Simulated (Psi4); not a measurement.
**A workflow on BGeH3Cl2 (SMILES Cl[B](Cl)[GeH3])**

Wanted: a structure relaxation (wB97X-D/def2-SVP), then the harmonic vibrations of BGeH3Cl2. 

The calculation is run with Psi4 1.11.

### Step 1. The structure to begin with

The species is BGeH3Cl2 (7 atoms), meant as a singlet with charge 0. As SMILES, `Cl[B](Cl)[GeH3]`. The shape is that of a PBE0-D4/def2-TZVP optimisation. The run starts from this shape.

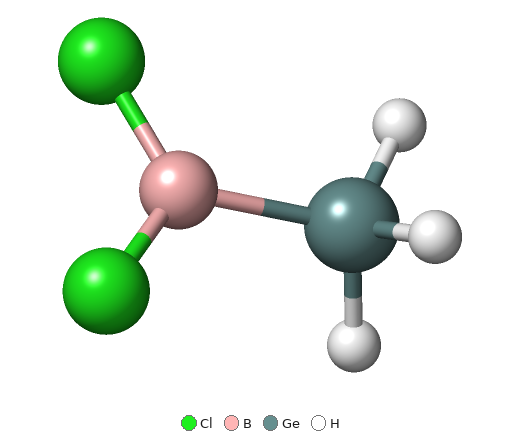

Viewed from a chosen angle; chlorine green, boron pink, germanium teal, hydrogen white.

### Step 2. A geometry optimisation at wB97X-D/def2-SVP (density fitting) (run 1)

calc.py

```python
import psi4

psi4.set_memory(1600000000)
psi4.set_num_threads(1)
psi4.set_output_file('run.log', False)

mol = psi4.geometry("""
Cl     1.749500    -1.428200     1.208700
B      0.206400    -1.021900     0.511500
Cl    -1.082400    -2.191800     0.604700
Ge    -0.123100     0.798500    -0.412200
H     -0.556200     0.560600    -1.868300
H     -1.266100     1.534300     0.306700
H      1.133300     1.680500    -0.396700
units angstrom
""")

psi4.set_options({
    'basis': 'def2-SVP',
    'geom_maxiter': 60,
})

energy_value, wavefunction = psi4.optimize('WB97X-D', return_wfn=True)
print(f'total energy {energy_value:.8f} hartree = {energy_value * 27.211386:.5f} eV')
print(mol.to_string(dtype='xyz', units='Angstrom'))
```

Started as:

```console
$ python calc.py
```

run.log:

```text
[...]
  Running in c1 symmetry.
[...]
  Nuclear repulsion =  367.128455884468622
[...]
  Multiplicity = 1
[...]
  Nalpha       = 37
  Nbeta        = 37
[...]
    Number of basis functions: 97
[...]
   @DF-RKS iter   0: -3023.61195939941081   -3.02361e+03   1.33718e-05
[...]
   @DF-RKS iter   6: -3023.61191264512854   -3.63798e-12   8.77229e-09 DIIS
[...]
  @DF-RKS Final Energy: -3023.61191264512854
   => Energetics <=
    Nuclear Repulsion Energy =            365.4611996814048780
    One-Electron Energy =               -4928.8191018259294651
    Two-Electron Energy =                1643.6895891674225822
    DFT Exchange-Correlation Energy =    -103.9411368034374874
    Empirical Dispersion Energy =          -0.0024628645887285
    VV10 Nonlocal Energy =                  0.0000000000000000
    Total Energy =                      -3023.6119126451285410
[...]
 Multipole Moments:
 ------------------------------------------------------------------------------------
     Multipole            Electronic (a.u.)      Nuclear  (a.u.)        Total (a.u.)
 ------------------------------------------------------------------------------------
 L = 1.  Multiply by 2.5417464519 to convert [e a0] to [Debye]
 Dipole X            :         -0.6480942            0.6407114           -0.0073828
 Dipole Y            :          4.2428004           -4.1269650            0.1158354
 Dipole Z            :         -2.1164599            2.0620063           -0.0544535
 Magnitude           :                                                    0.1282090
[...]
  -Total Gradient:
     Atom            X                  Y                   Z
    ------   -----------------  -----------------  -----------------
       1        0.000022260787    -0.000063603013     0.000039113626
       2       -0.000074799241    -0.000038270127    -0.000023449482
       3        0.000013165705    -0.000069138319     0.000038140700
       4        0.000018338613    -0.000060071302     0.000048331447
       5        0.000010486310    -0.000045414443     0.000027045191
       6        0.000005630777    -0.000049779500     0.000020332663
       7        0.000012719572    -0.000067608771     0.000039355263
[...]
    Final optimized geometry and variables:
    Molecular point group: c1
    Full point group: C1
    Geometry (in Angstrom), charge = 0, multiplicity = 1:
    CL           1.657872203692    -0.960588884891     0.986254311397
    B            0.108721063324    -0.544690761791     0.279332156571
    CL          -1.188297100704    -1.723534175636     0.370890870730
    GE          -0.224762972683     1.279708370743    -0.647292358471
    H           -0.659645553676     1.040765349148    -2.102600445087
    H           -1.366460129226     2.015568949463     0.073402160909
    H            1.031188614065     2.162647849201    -0.634408364545
```

On the terminal:

```text
Optimizer: Optimization complete!
total energy -3023.61191265 hartree = -82276.67087 eV
7
0 1 BCl2GeH3
Cl                    1.657872203692    -0.960588884891     0.986254311397
B                     0.108721063324    -0.544690761791     0.279332156571
Cl                   -1.188297100704    -1.723534175636     0.370890870730
Ge                   -0.224762972683     1.279708370743    -0.647292358471
H                    -0.659645553676     1.040765349148    -2.102600445087
H                    -1.366460129226     2.015568949463     0.073402160909
H                     1.031188614065     2.162647849201    -0.634408364545
```

Wall time 34 s (1 thread of Intel Xeon 6975P-C (Granite Rapids), shared host); peak memory 0.73 GiB.

The path in brief:

| step | energy from the first frame kept (eV) | largest force (eV/Å) |
| --- | --- | --- |
| 0 | 0.0000 | 0.3079 |
| 1 | -0.0050 | 0.0812 |
| 2 | -0.0051 | 0.0355 |
| 3 | -0.0027 | 0.2365 |
| 4 | -0.0052 | 0.0073 |
| 5 | -0.0052 | 0.0045 |

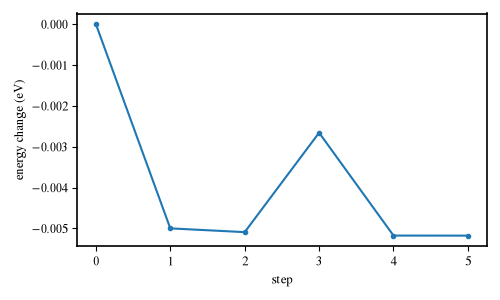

Energy along the run.

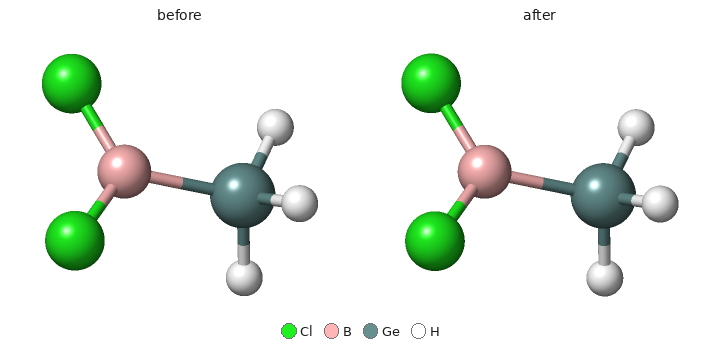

Before and after, at one scale.

After the run. Bond lengths: Cl1–B2 1.753 Å, B2–Cl3 1.755 Å, B2–Ge4 2.073 Å, Ge4–H5 1.538 Å, Ge4–H6 1.538 Å, Ge4–H7 1.535 Å. Angles: Cl1–B2–Cl3 118.2°, Cl1–B2–Ge4 122.1°, Cl3–B2–Ge4 119.7°, B2–Ge4–H5 109.4°, B2–Ge4–H6 109.3°, B2–Ge4–H7 111.8°, H5–Ge4–H6 107.9°, H5–Ge4–H7 109.2°, H6–Ge4–H7 109.2°.

### Step 3. The harmonic vibrations at wB97X-D/def2-SVP (density fitting) (run 2)

calc.inp

```
memory 1.6 GB

molecule m {
  Cl     1.757979    -1.435640     1.218058
  B      0.208827    -1.019742     0.511136
  Cl    -1.088191    -2.198586     0.602694
  Ge    -0.124657     0.804657    -0.415489
  H     -0.559539     0.565714    -1.870797
  H     -1.266354     1.540518     0.305206
  H      1.131295     1.687596    -0.402605
  units angstrom
}

set {
  basis                      def2-SVP
  t                          500.0
  rotational_symmetry_number 1
}

e_tot, wfn = frequencies("wb97x-d", return_wfn=True)
```

Started as:

```console
$ psi4 -i calc.inp -o calc.out -n 1
```

calc.out:

```text
[...]
  Running in c1 symmetry.
[...]
  Nuclear repulsion =  365.461147319246436
[...]
  Multiplicity = 1
[...]
  Nalpha       = 37
  Nbeta        = 37
[...]
    Number of basis functions: 97
[...]
   @DF-RKS iter   1: -3022.18203755569129   -2.03534e+00   2.46135e-02 DIIS/ADIIS
[...]
   @DF-RKS iter  12: -3023.61191229433780    4.54747e-13   2.20339e-09 DIIS
[...]
  @DF-RKS Final Energy: -3023.61191229433780
   => Energetics <=
    Nuclear Repulsion Energy =            365.4542396696991773
    One-Electron Energy =               -4928.8047038470094776
    Two-Electron Energy =                1643.6820108602064465
    DFT Exchange-Correlation Energy =    -103.9409964751959592
    Empirical Dispersion Energy =          -0.0024625020376597
    VV10 Nonlocal Energy =                  0.0000000000000000
    Total Energy =                      -3023.6119122943377988
[...]
  -Total Gradient:
     Atom            X                  Y                   Z
    ------   -----------------  -----------------  -----------------
       1        0.000021459876    -0.000060807577     0.000034246795
       2       -0.000101432426    -0.000036953835    -0.000014452539
       3        0.000013303904    -0.000076977852     0.000037890249
       4        0.000194949271    -0.000169634579    -0.000055248492
       5        0.000078517008    -0.000043712029     0.000006932851
       6       -0.000205985739     0.000065000787     0.000199551787
       7        0.000009934632    -0.000072383320    -0.000020539408
[...]
  ==> Harmonic Vibrational Analysis <==
[...]
  Freq [cm^-1]                 58.2724i            134.2413            204.4148
[...]
  IR activ [km/mol]             0.0030              0.3735              5.3590
[...]
  Freq [cm^-1]                 290.3327            374.8508            515.6841
[...]
  IR activ [km/mol]             9.4987              2.0785             40.8576
[...]
  Freq [cm^-1]                 558.1879            823.6080            890.7146
[...]
  IR activ [km/mol]            13.0464             196.3357             0.6071
[...]
  Freq [cm^-1]                 897.9877            907.1089            960.9968
[...]
  IR activ [km/mol]            30.3074             79.0606             276.4183
[...]
  Freq [cm^-1]                2161.5455           2163.7360           2176.5930
[...]
  IR activ [km/mol]            110.7562            76.2113             109.4497
[...]
  Total E_0, Enthalpy at 0 [K]                                                        -3023.58215978 [Eh]
[...]
  Total H, Enthalpy at  500.00 [K]                                                    -3023.56840526 [Eh]
[...]
  Total G, Gibbs energy at  500.00 [K]                                                -3023.64068038 [Eh]
[...]
```

On the terminal:

```text
Warning: thermodynamics relations excluded imaginary frequencies: ['58.2724i']
Warning: used thermodynamics relations inappropriate for low-frequency modes: ['134.2413' '204.4148' '290.3327' '374.8508' '515.6841' '558.1879']
```

It took 4.2 min on 1 thread of Intel Xeon 6975P-C (Granite Rapids), shared host; peak memory 0.79 GiB.

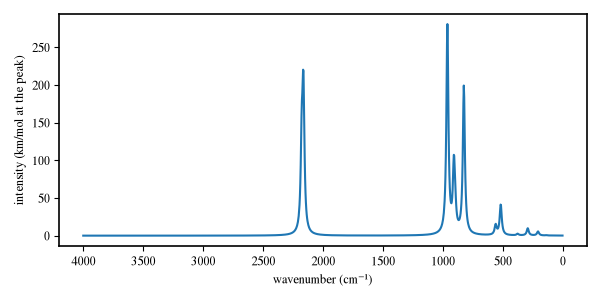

Harmonic infrared spectrum, unscaled, lines broadened by 10 cm⁻¹.

### Step 4. What came out

| quantity | value |
| --- | --- |
| run 1, wB97X-D/def2-SVP: total energy at the end | -3023.61191 Eh |
| run 1, wB97X-D/def2-SVP: dipole moment | 0.33 D |
| run 1, wB97X-D/def2-SVP: HOMO energy | -10.05 eV |
| run 1, wB97X-D/def2-SVP: LUMO energy | -0.11 eV |
| run 1, wB97X-D/def2-SVP: HOMO–LUMO gap | 9.93 eV |
| run 1, wB97X-D/def2-SVP: dispersion energy | -6.47 kJ/mol |
| run 2, wB97X-D/def2-SVP: lowest harmonic wavenumber | 58i cm⁻¹ (imaginary) |
| run 2, wB97X-D/def2-SVP: highest harmonic wavenumber | 2177 cm⁻¹ |

What this shows: The optimisation (run 1, wB97X-D/def2-SVP) took 6 steps and changed the energy by -0.005 eV. 1 mode is imaginary (lowest 58i cm⁻¹): a first-order saddle point, unless the integration grid spoils the Hessian.
